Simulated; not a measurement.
## Co(0001) / 2 layers graphene / Ni(111): current against voltage

How does Co(0001) / 2 layers graphene / Ni(111) conduct as the bias rises, and where does the voltage fall?

Program: an electronic-structure code. Level of theory: plane-wave DFT, PBE+D3(BJ), PAW files, collinear spin; relaxation of a short slab with its lowest layers held; PAW set soft_1, in the first sound run; inputs show where later runs differ. Results are calculated unless marked as measured.

## 1. The starting structure

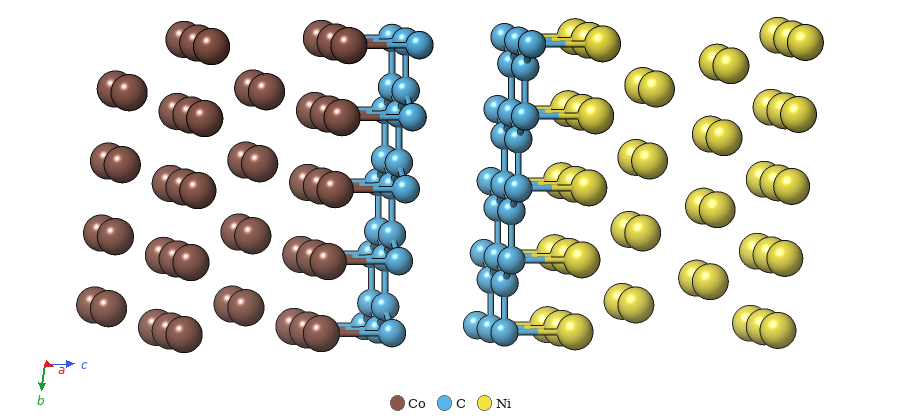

The starting structure, seen from the side, with the c axis across the page (cobalt brown, carbon blue, nickel yellow). 2×4×1 cells are drawn. Some periodic images of atoms are drawn too.

The cell holds 12 atoms: 4 Co, 4 C and 4 Ni. Cell: a = 2.505 Å, b = 2.505 Å, c = 34.722 Å, α = 90.0°, β = 90.0°, γ = 120.0°. It derives from C and Co and Ni. Vacuum lies along c.

## 2. Relaxation of a short slab

The distances at the junction aren't known in advance. A short slab of four layers a side finds them cheaply; its lowest layers are held. D3(BJ) dispersion is added in case the barrier binds weakly; it also acts between the metal's atoms, where it tends to overbind.

Contents of input.yaml:

```yaml
crystal:
  lattice:
    - [2.5054, 0.0, 0.0]
    - [-1.2527, 2.1697400466, 0.0]
    - [0.0, 0.0, 34.7218259316]
  atoms:
    - { symbol: Co, position: [0.3333333333, 0.6666666667, 0.1728019722], spin: 2.0 }
    - { symbol: Co, position: [0.0, 0.0, 0.2316885643], spin: 2.0 }
    - { symbol: Co, position: [0.3333333333, 0.6666666667, 0.2905751564], spin: 2.0 }
    - { symbol: Co, position: [0.0, 0.0, 0.3494617485], spin: 2.0 }
    - { symbol: C, position: [0.0, 0.0, 0.4099424387] }
    - { symbol: C, position: [0.3333333333, 0.6666666667, 0.4099424387] }
    - { symbol: C, position: [0.0, 0.0, 0.5064235399] }
    - { symbol: C, position: [0.6666666667, 0.3333333333, 0.5064235399] }
    - { symbol: Ni, position: [0.0, 0.0, 0.5669042302], spin: 1.0 }
    - { symbol: Ni, position: [0.3333333333, 0.6666666667, 0.6248685007], spin: 1.0 }
    - { symbol: Ni, position: [0.6666666667, 0.3333333333, 0.6828327712], spin: 1.0 }
    - { symbol: Ni, position: [0.0, 0.0, 0.7407970417], spin: 1.0 }
magnetization:
  spin_polarized: true
kpoints:
  mp_grid: { grid: [12, 12, 1] }
hamiltonian:
  xc: pbe
  dispersion: d3bj
  pseudopotentials: { kind: paw, paw: { folder: soft_1 } }
scf:
  occupations: { method: fermi_dirac, width: 0.1 }
relax:
  f_tol: 0.03
  max_steps: 80
  constraints: [{ sites: [0, 1] }]
output:
  write_potential: true
  write_density: true
  volumetric_format: npy
```

Command:

```sh
$ dft run input.yaml --threads 8 --pin off --max-ram 15360MiB --backend cpu --events-out ev --progress --plain --runs-dir out
```

Numbers of over 12 decimals in the logs are rounded to 6 here.

What it wrote:

```text
Engine: dft, aarch64-unknown-linux-gnu
Pseudopotentials: kind: paw
Pseudopotential: Co, paw, valence charge 17, recommended cutoff 420 eV (normal), soft_1/Co.paw
Pseudopotential: C, paw, valence charge 4, recommended cutoff 420 eV (normal), soft_1/C.paw
Pseudopotential: Ni, paw, valence charge 18, recommended cutoff 420 eV (normal), soft_1/Ni.paw
Functional definition: PBE
  parameter kappa = 0.804
  parameter beta = 0.066725
  exchange = pbe_x(kappa = kappa, mu = beta*pi^2/3)
  correlation = pbe_c(beta = beta)
Crystal: 12 atoms, lattice volume = 188.750 Å³
Basis set: ecut = 420 eV, 3675 PW (Γ), exchange–correlation on 36×36×480 points (8 copies of the dense FFT grid, shifted against one another)
Bands: 101, of which v1, the nominal top of the filled ones, is band 78 counted from 1 (77 counted from 0)
Symmetry: 6 space group operations
Space group: P3m1 (ITA 156), of the structure as read, at distance tolerance 5.7e-5 Å
Magnetic group: BNS 156.49 (UNI 1279), of the structure as read, at distance tolerance 5.7e-5 Å
k-points: 19 of 144 (time reversal used)
Non-local potential: Co, projectors of the file, l = 0: 3, l = 1: 2, l = 2: 3, l = 3: 1
Non-local potential: C, projectors of the file, l = 0: 2, l = 1: 2, l = 2: 1
Non-local potential: Ni, projectors of the file, l = 0: 3, l = 1: 2, l = 2: 3, l = 3: 1
PAW form: soft (Blöchl's): semilocal exchange-correlation on the pseudo side does not see the compensation charge
PAW one-centre angular grid: Co, 590 points (default); XC on 64 Gauss nodes
PAW one-centre angular grid: C, 110 points (default); XC on 64 Gauss nodes
PAW one-centre angular grid: Ni, 590 points (default); XC on 64 Gauss nodes
Starting moments: Σ|m| = 12 μB on 8 of 12 sites
Initial wavefunctions: pseudopotential atomic-orbital guess
Functional: x = pbe(κ = 0.804, μ = 0.219515), c = pbe(β = 0.066725)
SCF iter   1: F=—  HF=-44864.512797 eV  |F-HF|=—  |Δ(HF+E_count)|=         —  Δρ=4.31e-2 (↑3.01e-2 ↓4.31e-2)  dr2=1.23e1  dr2_m=2.94e-1  M=10.886 μB ∫|m|=11.478 μB  β_m=0.30  ethr=3.10e-3  ⟨swp⟩=7.0  Hψ=15921  notcnv=0  defer=122
Mixer restart at iter 1: flushing history
preconditioner: auto → LDOS  [metal: Δε(μ)=0.010 eV  Ē_g=8.710 eV  σ=0.100 eV  W_gap=0.02  n_scr=28 (ndim 8)  ℏωp=25.9 eV  f_vac=0.342  D(μ)=11.14/eV (n_scr^D=138)]
spin=Collinear: LDOS preconditioning applied to the charge; magnetization (m = ρ↑ − ρ↓) channel mixes plain (no charge-response kernel on spin).
SCF iter   2: F=—  HF=-44863.539788 eV  |F-HF|=—  |Δ(HF+E_count)|=   9.73e-1  Δρ=2.43e-2 (↑2.43e-2 ↓2.03e-2)  dr2=5.86e0  dr2_m=1.69e-1  M=10.687 μB ∫|m|=11.426 μB  β_m=0.37  ethr=3.10e-3  ⟨swp⟩=2.4  Hψ=6491  notcnv=0  defer=276
SCF iter   3: F=—  HF=-44865.693896 eV  |F-HF|=—  |Δ(HF+E_count)|=    2.15e0  Δρ=1.48e-2 (↑1.48e-2 ↓1.24e-2)  dr2=3.89e0  dr2_m=6.62e-2  M=10.425 μB ∫|m|=11.317 μB  β_m=0.57  ethr=3.10e-3  ⟨swp⟩=2.0  Hψ=5287  notcnv=0  defer=276
SCF iter   4: F=—  HF=-44867.692639 eV  |F-HF|=—  |Δ(HF+E_count)|=    2.00e0  Δρ=1.38e-2 (↑7.30e-3 ↓1.38e-2)  dr2=1.71e0  dr2_m=7.40e-2  M=9.793 μB ∫|m|=10.945 μB  β_m=0.61  ethr=2.49e-3  ⟨swp⟩=2.1  Hψ=4878  notcnv=0  defer=303
SCF iter   5: F=—  HF=-44868.159566 eV  |F-HF|=—  |Δ(HF+E_count)|=   4.67e-1  Δρ=1.08e-2 (↑1.08e-2 ↓6.10e-3)  dr2=6.73e-1  dr2_m=5.37e-2  M=9.382 μB ∫|m|=10.645 μB  β_m=0.56  ethr=1.10e-3  ⟨swp⟩=2.2  Hψ=5778  notcnv=0  defer=303
SCF iter   6: F=—  HF=-44868.116939 eV  |F-HF|=—  |Δ(HF+E_count)|=   4.26e-2  Δρ=6.70e-3 (↑3.76e-3 ↓6.70e-3)  dr2=5.28e-2  dr2_m=3.47e-2  M=9.236 μB ∫|m|=10.507 μB  β_m=0.67  ethr=4.31e-4  ⟨swp⟩=2.5  Hψ=6301  notcnv=0  defer=331
SCF iter   7: F=—  HF=-44868.137749 eV  |F-HF|=—  |Δ(HF+E_count)|=         —  Δρ=5.50e-3 (↑5.50e-3 ↓5.42e-3)  dr2=1.20e-1  dr2_m=3.97e-2  M=9.026 μB ∫|m|=10.247 μB  β_m=0.67  ethr=3.39e-5  ⟨swp⟩=3.0  Hψ=8251  notcnv=0  defer=330
SCF iter   8: F=—  HF=-44868.126009 eV  |F-HF|=—  |Δ(HF+E_count)|=   1.17e-2  Δρ=2.07e-3 (↑2.07e-3 ↓1.81e-3)  dr2=1.95e-2  dr2_m=6.63e-4  M=9.006 μB ∫|m|=10.205 μB  β_m=0.59  ethr=3.39e-5  ⟨swp⟩=2.0  Hψ=5589  notcnv=0  defer=327
SCF iter   9: F=—  HF=-44868.121258 eV  |F-HF|=—  |Δ(HF+E_count)|=   4.75e-3  Δρ=6.23e-4 (↑3.54e-4 ↓6.23e-4)  dr2=5.89e-3  dr2_m=2.38e-4  M=8.987 μB ∫|m|=10.180 μB  β_m=0.56  ethr=1.25e-5  ⟨swp⟩=2.0  Hψ=5774  notcnv=0  defer=334
SCF iter  10: F=—  HF=-44868.121349 eV  |F-HF|=—  |Δ(HF+E_count)|=   9.10e-5  Δρ=4.78e-4 (↑4.78e-4 ↓3.80e-4)  dr2=1.82e-3  dr2_m=5.26e-5  M=8.987 μB ∫|m|=10.178 μB  β_m=0.45  ethr=3.78e-6  ⟨swp⟩=2.2  Hψ=5458  notcnv=0  defer=333
SCF iter  11: F=—  HF=-44868.121177 eV  |F-HF|=—  |Δ(HF+E_count)|=   1.72e-4  Δρ=2.00e-4 (↑1.24e-4 ↓2.00e-4)  dr2=9.40e-5  dr2_m=3.08e-5  M=8.988 μB ∫|m|=10.177 μB  β_m=0.52  ethr=1.17e-6  ⟨swp⟩=2.0  Hψ=5197  notcnv=0  defer=334
SCF iter  12: F=—  HF=-44869.740562 eV  |F-HF|=—  |Δ(HF+E_count)|=         —  Δρ=9.62e-2 (↑9.62e-2 ↓9.59e-2)  dr2=2.82e-2  dr2_m=1.60e1  M=4.341 μB ∫|m|=9.556 μB  β_m=1.00  ethr=6.02e-8  ⟨swp⟩=2.6  Hψ=5827  notcnv=0  defer=334
Mixer restart at iter 12: flushing history
SCF iter  13: F=—  HF=-44868.126514 eV  |F-HF|=—  |Δ(HF+E_count)|=    1.61e0  Δρ=1.10e-2 (↑8.62e-3 ↓1.10e-2)  dr2=1.63e-1  dr2_m=1.67e-1  M=4.150 μB ∫|m|=9.892 μB  β_m=0.52  ethr=3.21e-5  ⟨swp⟩=3.1  Hψ=8464  notcnv=0  defer=344
SCF iter  14: F=—  HF=-44868.125261 eV  |F-HF|=—  |Δ(HF+E_count)|=   1.25e-3  Δρ=8.20e-3 (↑8.20e-3 ↓4.02e-3)  dr2=1.92e-2  dr2_m=6.39e-2  M=4.152 μB ∫|m|=9.993 μB  β_m=0.76  ethr=3.21e-5  ⟨swp⟩=2.1  Hψ=7061  notcnv=0  defer=339
SCF iter  15: F=—  HF=-44868.158738 eV  |F-HF|=—  |Δ(HF+E_count)|=   3.35e-2  Δρ=7.66e-3 (↑2.45e-3 ↓7.66e-3)  dr2=2.84e-1  dr2_m=1.46e-2  M=4.107 μB ∫|m|=10.063 μB  β_m=0.63  ethr=1.23e-5  ⟨swp⟩=3.0  Hψ=8018  notcnv=0  defer=338  recentre
SCF iter  16: F=—  HF=-44868.121262 eV  |F-HF|=—  |Δ(HF+E_count)|=   3.75e-2  Δρ=1.88e-3 (↑1.88e-3 ↓6.53e-4)  dr2=3.01e-3  dr2_m=2.29e-3  M=4.123 μB ∫|m|=10.128 μB  β_m=0.54  ethr=1.23e-5  ⟨swp⟩=2.9  Hψ=8199  notcnv=0  defer=340
SCF iter  17: F=—  HF=-44868.120548 eV  |F-HF|=—  |Δ(HF+E_count)|=   7.14e-4  Δρ=3.00e-4 (↑3.00e-4 ↓1.20e-4)  dr2=1.51e-4  dr2_m=4.36e-5  M=4.118 μB ∫|m|=10.156 μB  β_m=0.53  ethr=1.93e-6  ⟨swp⟩=2.5  Hψ=6716  notcnv=0  defer=340
SCF iter  18: F=—  HF=-44868.120555 eV  |F-HF|=—  |Δ(HF+E_count)|=         —  Δρ=9.16e-5 (↑9.16e-5 ↓7.48e-5)  dr2=2.14e-5  dr2_m=1.01e-5  M=4.116 μB ∫|m|=10.160 μB  ethr=9.70e-8  ⟨swp⟩=2.7  Hψ=6266  notcnv=0  defer=340
Mixer restart at iter 18: flushing history
[...]
SCF iter   3: F=—  HF=-44868.187598 eV  |F-HF|=—  |Δ(HF+E_count)|=   4.14e-4  Δρ=6.39e-4 (↑6.07e-4 ↓6.39e-4)  dr2=1.87e-3  dr2_m=3.54e-4  M=8.908 μB ∫|m|=10.073 μB  β_m=0.52  ethr=1.50e-5  ⟨swp⟩=2.0  Hψ=4568  notcnv=0  defer=295
SCF iter   4: F=—  HF=-44868.187819 eV  |F-HF|=—  |Δ(HF+E_count)|=   2.21e-4  Δρ=4.00e-4 (↑3.84e-4 ↓4.00e-4)  dr2=4.51e-4  dr2_m=1.58e-4  M=8.910 μB ∫|m|=10.074 μB  β_m=0.57  ethr=1.20e-6  ⟨swp⟩=2.1  Hψ=5680  notcnv=0  defer=298
SCF iter   5: F=—  HF=-44868.187885 eV  |F-HF|=—  |Δ(HF+E_count)|=   6.62e-5  Δρ=2.54e-4 (↑2.15e-4 ↓2.54e-4)  dr2=1.86e-4  dr2_m=2.38e-5  M=8.909 μB ∫|m|=10.073 μB  β_m=0.50  ethr=2.89e-7  ⟨swp⟩=2.9  Hψ=7141  notcnv=0  defer=297
SCF iter   6: F=—  HF=-44868.187846 eV  |F-HF|=—  |Δ(HF+E_count)|=   3.95e-5  Δρ=8.28e-5 (↑3.74e-5 ↓8.28e-5)  dr2=3.37e-5  dr2_m=4.37e-6  M=8.909 μB ∫|m|=10.073 μB  β_m=0.48  ethr=1.19e-7  ⟨swp⟩=2.8  Hψ=6942  notcnv=0  defer=296
SCF iter   7: F=—  HF=-44868.187853 eV  |F-HF|=—  |Δ(HF+E_count)|=   7.54e-6  Δρ=3.46e-5 (↑3.46e-5 ↓1.49e-5)  dr2=1.25e-5  dr2_m=4.17e-7  M=8.909 μB ∫|m|=10.074 μB  β_m=0.44  ethr=2.16e-8  ⟨swp⟩=2.0  Hψ=5199  notcnv=0  defer=296
SCF iter   8: F=—  HF=-44868.187853 eV  |F-HF|=—  |Δ(HF+E_count)|=   3.75e-7  Δρ=1.20e-5 (↑1.20e-5 ↓1.17e-5)  dr2=1.10e-6  dr2_m=1.97e-7  M=8.910 μB ∫|m|=10.074 μB  β_m=0.61  ethr=8.01e-9  ⟨swp⟩=1.9  Hψ=4600  notcnv=0  defer=296
SCF iter   9: F=—  HF=-44868.187853 eV  |F-HF|=—  |Δ(HF+E_count)|=   3.94e-7  Δρ=9.09e-6 (↑9.09e-6 ↓7.71e-6)  dr2=7.02e-7  dr2_m=5.74e-8  M=8.910 μB ∫|m|=10.074 μB  β_m=0.51  ethr=7.07e-10  ⟨swp⟩=2.1  Hψ=5502  notcnv=0  defer=296
SCF iter  10: F=—  HF=-44868.187853 eV  |F-HF|=—  |Δ(HF+E_count)|=   3.37e-8  Δρ=2.71e-6 (↑1.99e-6 ↓2.71e-6)  dr2=8.56e-8  dr2_m=5.99e-9  M=8.910 μB ∫|m|=10.074 μB  β_m=0.51  ethr=4.50e-10  ⟨swp⟩=2.0  Hψ=5148  notcnv=0  defer=296
SCF iter  11: F=—  HF=-44868.187853 eV  |F-HF|=—  |Δ(HF+E_count)|=   2.32e-8  Δρ=4.96e-6 (↑2.29e-6 ↓4.96e-6)  dr2=3.69e-7  dr2_m=4.36e-9  M=8.910 μB ∫|m|=10.074 μB  β_m=0.45  ethr=5.49e-11  ⟨swp⟩=2.6  Hψ=5574  notcnv=0  defer=296
SCF iter  12: F=-44868.187853 eV  HF=-44868.187853 eV  |F-HF|=6.05e-8  |Δ(HF+E_count)|=   1.56e-9  Δρ=1.32e-6 (↑5.78e-7 ↓1.32e-6)  dr2=6.59e-8  dr2_m=3.53e-10  M=8.910 μB ∫|m|=10.074 μB  ethr=5.49e-11  ⟨swp⟩=7.9  Hψ=24681  notcnv=0
SCF 5 converged in 12 iterations: F = -44868.187853 eV  dr2 = 6.59e-8
relax step   5: F+E_penalty+E_count = -44868.18785322 eV  Δ(F+E_penalty+E_count) = -3.469e-4 eV  max|allowed force component| = 2.275e-2 eV/Å  Δτ_max = 0.0391 Å  (12 SCF iters, accepted)
NSCF: frozen V_eff on 19 k-points
the band table was solved once a step of the walk had ended and its energy, with any forces and stress, was formed, with the checks that follow a solve (20582 applications of the Hamiltonian). They found nothing against the state; the energy, forces and stress were not computed again (output.eigenvalues in the input reference)
WARN: The output density's exchange-correlation potential varies sharply where the density is thin. Do not read a vacuum level from v_tot or v_xc, or from such a field of the output density. On a cell that repeats whose density bears no net charge and no dipole along the vacuum's axis use v_es (v_loc + v_h of the components); under efield.dipole_correction with no amplitude use v_es + v_field, which holds any externa [...]
an SCF from ferrimagnetic starting moments (2.00, 2.00, 2.00, 2.00, 0.00, 0.00, 0.00, 0.00, 1.00, -1.00, -1.00, -1.00 Bohr magnetons, atom by atom) was not made, so that it is not known whether that order lies lower: the deck asks for what bars it, or types moments that do (magnetization.spin_polarized, in the input reference, names some of the keys), or the run goes by scf.lower_state_search: light, the default, which as a rule tries one only behind a close that has lost an order of both signs, or on which an open d or half-filled 4f shell of a PAW file has lost a moment that was set nearer to Hund's than to what is left; [rest of the remark cut]
SCF converged after 12 iterations
Magnetization: 8.9096 μB (82.4548 up, 73.5452 down)
Absolute magnetization: 10.0846 μB (∫|ρ↑−ρ↓|, with the PAW one-centre terms)
Spin contamination: 0.1908 ħ² per cell (⟨S²⟩ above its minimum at these occupations)
Per-site moments (μB) at R_I (Å): [(1.802273, 1.033141), (1.738917, 1.018821), (1.676332, 0.994242), (1.528415, 0.865457), (-0.032314, 0.596742), (0.031037, 0.596742), (-0.011237, 0.596679), (0.017916, 0.596679), (0.523960, 0.867349), (0.649037, 1.012064), (0.701025, 1.012064), (0.698420, 1.013374)]
Free energy (F): -44868.187853 eV
Harris-Foulkes:  -44868.187853 eV  (|F-HF|=6.05e-8)
Internal energy: -44867.824879 eV  (E = F + TS)
E sigma→0 (E₀):  -44868.006366 eV
Entropy (-TS):   -0.362975 eV (-30.248 meV/atom)
Fermi energy:    8.209674 eV
--- Per-component energies (eV) ---
  E_band       = -3571.051496
  E_kinetic    = 2877.335521
  E_local      = -304532.639104  (includes V_loc(G=0)·N_el)
  E_nonlocal   = 1366.678906
  E_hartree    = 151327.527236
  E_xc         = -1005.695963
  E_vxc        = -1285.368351  (∫ρ·V_xc dr)
  E_paw        = -13317.896282  (= ΣΔE_a)
  E_vpaw       = -4652.108561  (= ΣTr[D̂ρ^β])
  E_aug_tail   = 0.003533  (compensation charges beyond the density's cutoff)
  E_ewald      = 118420.435246
  E_disp       = -3.573971  (pairwise vdW)
  E_smearing   = -0.362975  (= −TS)
  E_closure    = -0.000000  (closes the sum)
  Σ components = -44868.187853   (vs F -44868.187853, Δ=0.00e0)
--- Forces (eV/Å), atoms counted from 1 ---
  atom   1  Co     0.00000000     0.00000000     0.57369407
  atom   2  Co     0.00000000     0.00000000    -0.57186561
  atom   3  Co    -0.00000000    -0.00000000     0.00203674
  atom   4  Co    -0.00000000    -0.00000000     0.02275209
  atom   5  C      0.00000000    -0.00000000    -0.01791598
  atom   6  C      0.00000000     0.00000000    -0.01023976
  atom   7  C      0.00000000     0.00000000     0.00993017
  atom   8  C     -0.00000000    -0.00000000     0.00622617
  atom   9  Ni     0.00000000     0.00000000    -0.01470401
  atom  10  Ni     0.00000000    -0.00000000    -0.00069888
  atom  11  Ni    -0.00000000    -0.00000000    -0.00057805
  atom  12  Ni    -0.00000000     0.00000000     0.00133131
  max |Σ_I F_I| component: 3.17e-5 eV/Å
--- Band table (eV; the first three rows and the last of 38) ---
  k-point 0 ↑: bands = [... 74 lower, 6.9049, 6.9049, 6.9833, 6.9833, 7.1194, 7.1194, 7.2802, 7.2802, ... 19 higher]
  k-point 1 ↑: bands = [... 74 lower, 6.8193, 6.8256, 6.9112, 6.9985, 7.0254, 7.0974, 7.1175, 7.3018, ... 19 higher]
  k-point 2 ↑: bands = [... 74 lower, 6.7101, 6.7652, 6.7727, 6.9864, 7.0555, 7.1126, 7.1431, 7.3361, ... 19 higher]
  k-point 18 ↓: bands = [... 74 lower, 8.4165, 8.7350, 8.7894, 8.9419, 8.9544, 9.1626, 9.1979, 9.4972, ... 19 higher]
--- Relaxed structure (5 steps of the walk, 5 accepted, 0 SCFs on fresh bases) ---
  F+E_penalty+E_count = -44868.18785322 eV   max|allowed force component| = 2.275e-2 eV/Å
  atoms:
    - { symbol: Co, position: [0.333333, 0.666667, 0.1728019722] }
    - { symbol: Co, position: [-1.2335811384544452e-17, -1.850371707520109e-17, 0.231689] }
    - { symbol: Co, position: [0.333333, 0.666667, 0.289346] }
    - { symbol: Co, position: [-1.2335811384544455e-17, -1.8503717075201097e-17, 0.344873] }
    - { symbol: C, position: [-1.2335811384544455e-17, -1.85037170752011e-17, 0.405298] }
    - { symbol: C, position: [0.333333, 0.666667, 0.404688] }
    - { symbol: C, position: [-1.233581138454444e-17, -1.8503717075201066e-17, 0.498486] }
    - { symbol: C, position: [0.666667, 0.333333, 0.498495] }
    - { symbol: Ni, position: [-1.2335811384544432e-17, -1.8503717075201054e-17, 0.559044] }
    - { symbol: Ni, position: [0.333333, 0.666667, 0.616279] }
    - { symbol: Ni, position: [0.666667, 0.333333, 0.673353] }
    - { symbol: Ni, position: [-1.2335811384544433e-17, -1.850371707520106e-17, 0.730541] }
```

It took 92 s on 8 threads of Arm Neoverse V1, shared host; peak memory 1.6 GiB.

Step by step:

```tsv
step	energy less that of the first step (eV)	largest force component (eV/Å)
1	0.0000	0.6964
2	-0.0450	0.3806
3	-0.0649	0.1219
4	-0.0663	0.0544
5	-0.0667	0.0228
```

Forces are held to the 6 operations that the run works with; a distortion that breaks them can't arise in this run.

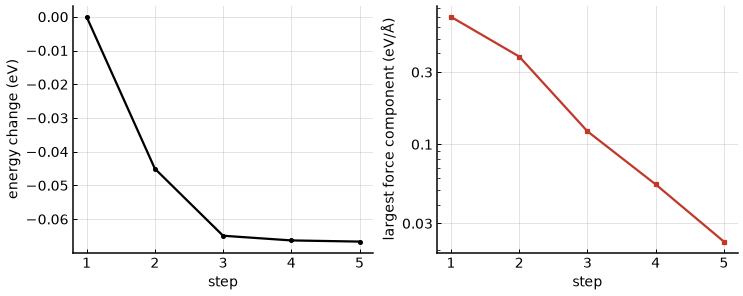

Energy and largest force along the relaxation.

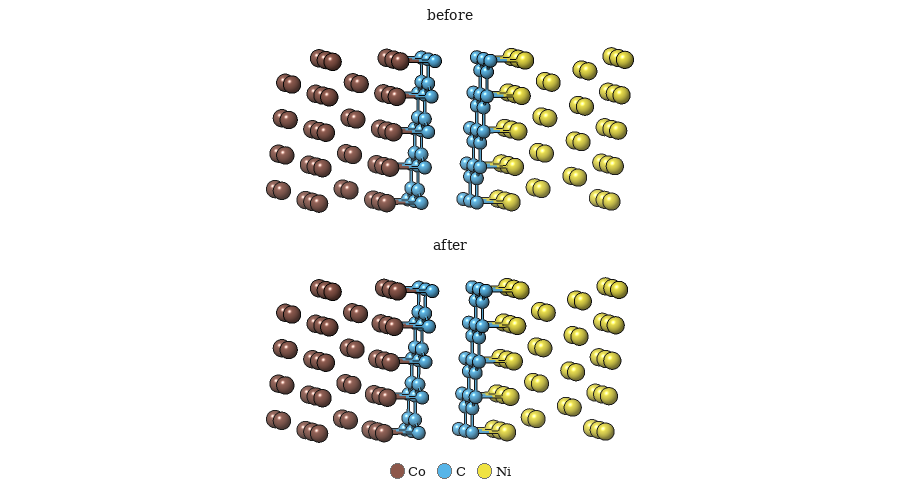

Before and after, at one scale.

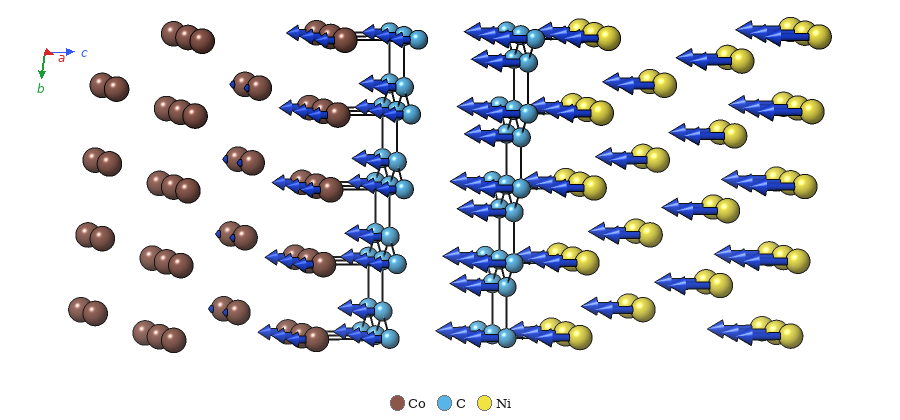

Displacements in the relaxation, exaggerated; the longest in the cell stands for 0.36 Å. 2×4×1 cells are drawn. Some periodic images of atoms are drawn too.

The atoms that moved most (Å):

```tsv
atom	dx	dy	dz	length
Ni12	0.000	0.000	-0.356	0.356
Ni11	0.000	0.000	-0.329	0.329
Ni10	0.000	0.000	-0.298	0.298
C7	0.000	0.000	-0.276	0.276
C8	0.000	0.000	-0.275	0.275
Ni9	0.000	0.000	-0.273	0.273
C6	0.000	0.000	-0.182	0.182
C5	0.000	0.000	-0.161	0.161
```

This step gave:

```
free energy             : -44868.1879 eV
energy at zero smearing : -44868.0064 eV
Fermi energy            : 8.210 eV
magnetization           : 8.910 μB
absolute magnetization  : 10.08 μB
```

The largest force component on a free atom ends at 0.023 eV/Å, under the tolerance of 0.03, after 5 steps.

(Continued in part 2 of 3.)

[Logs are printed without paths, hosts, clocks, repeated set-up lines and the standing remarks that a program may print on its own settings, such as how far it seeks lower states.]

[Hosts, paths, dates, database ids (printed as entryN), source tags and the programs' standing remarks are cut or masked in the printed files.]
